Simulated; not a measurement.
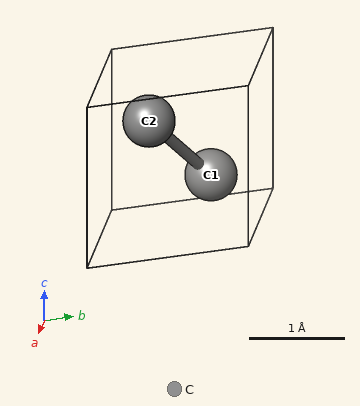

**Figure 1.** The structure (ball-and-stick view of the cell of the calculation, seen at an oblique angle; atoms are numbered from 1 in the order of the input). An atom can appear more than once, as a periodic image.

# Single-point calculation, with input and output: C

C (P6₃/mmc, 2 atoms in the cell), computed with DFT, LDA, all-electron LAPW.

The run did not end well. Figures and captions count atoms from 1; the log counts them from 0 in places.

Log:
```
C: projections on atomic orbitals take those of the free atom 1s2 2s2 2p2, of charge +0.00 (hamiltonian.pseudopotentials.projection_atoms)
LAPW: plane waves up to 12.207 Å⁻¹, error target 1.0e-3 eV per atom; small_component_spin mean_spin; C in spheres of 0.694 Å, 6 of its electrons in bands, Dirac shells [] (how accurate: hamiltonian.pseudopotentials.lapw.basis_error, Limitations)
Engine: dft, aarch64-unknown-linux-gnu
Pseudopotentials: kind: all_electron
Pseudopotential: C, LAPW, valence charge 6, lapw/all_electron/scalar/gaussian/C, Koelling and Harmon's equation, gaussian nucleus
Functional definition: SPW92
  exchange = slater_x
  correlation = pw_c
Crystal: 2 atoms, lattice volume = 5.220 Å³
Basis set: ecut = 567.7278228926247 eV, 151 PW (Γ), exchange–correlation at level 2
Bands: 10, of which v1, the nominal top of the filled ones, is band 6 counted from 1 (5 counted from 0)
Symmetry: 1 space group operations
k-points: 3175 of 6348 (time reversal used)
Non-local potential: C, projectors of the file, none
Initial density: superposition of atomic densities (chi_scale 0.1, normalization cell)
Initial wavefunctions: plane waves of lowest kinetic energy (no species holds an atomic orbital)
Functional: x = slater, c = lda
iter 1 solved again at ethr=7.66e-3 eV; its pass at ethr=1.00e-1 eV (dr2=9.20e-1 eV) is discarded
SCF iter   1: F=—  HF=-2040.110575 eV  |F-HF|=—  |Δ(HF+E_count)|=         —  Δρ=2.02e-1  dr2=9.19e-1  ethr=7.66e-3  ⟨swp⟩=2.0  Hψ=264642  notcnv=0
preconditioner: auto → none  [insulator: Δε(μ)=0.029 eV  Ē_g=28.475 eV  σ=0.010 eV  W_gap=0.91  n_scr=0 (ndim 8)  ℏωp=46.0 eV  f_vac=0.000  D(μ)=0.18/eV (n_scr^D=0)  ε∞_Penn≈3.6]
SCF iter   2: F=—  HF=-2039.654187 eV  |F-HF|=—  |Δ(HF+E_count)|=   4.56e-1  Δρ=8.24e-2  dr2=1.42e-1  ethr=7.66e-3  ⟨swp⟩=2.7  Hψ=85090  notcnv=0
iter 3 solved again at ethr=2.78e-6 eV; its pass at ethr=1.19e-3 eV (dr2=3.33e-4 eV) is discarded
SCF iter   3: F=—  HF=-2039.580645 eV  |F-HF|=—  |Δ(HF+E_count)|=   7.35e-2  Δρ=5.35e-3  dr2=3.41e-4  ethr=2.78e-6  ⟨swp⟩=2.8  Hψ=176879  notcnv=0
Error: SIGTERM received: cancelled by the caller after 3 completed SCF iterations
```

This output came from the following input.

Input file:
```yaml
crystal:
  lattice:
    - [1.8307971012, 0.0, 0.0]
    - [-0.9153985506, 1.5855167988, 0.0]
    - [0.0, 0.0, 1.7983155102]
  atoms:
    - { symbol: C, position: [0.3333333333, 0.6666666667, 0.25] }
    - { symbol: C, position: [0.6666666667, 0.3333333333, 0.75] }
  symmetry: { detect: false }
kpoints:
  mp_grid: { grid: [23, 23, 12] }
scf:
  occupations: { method: gaussian, width: 0.01 }
hamiltonian:
  xc: lda
  pseudopotentials: { kind: all_electron, lapw: { basis_error: 0.001 } }
output:
  forces: true
  stress: true
  eigenvalues: true
  populations: true
```

Command:
```bash
dft run input.yaml --threads 1 --pin off --max-ram 2048MiB --backend cpu --events-out ev --progress --plain --runs-dir out
```

Outcome:

- outcome: stopped at the time limit
- space group (tolerance 0.01 Å): P6₃/mmc (194)
- hardware: 1 thread of Arm Neoverse V1, 112 GiB of memory available, shared host
- wall time: 2.1 min
- peak memory: 1.6 GiB

What went wrong:

Settings chosen away from the usual ones: crystal.symmetry = {"detect": false}, scf.occupations.method = "gaussian", scf.occupations.width = 0.01. The run was cut off by its time limit, so the output is incomplete. Warnings of the run: cancelled by the caller after 3 completed SCF iterations.
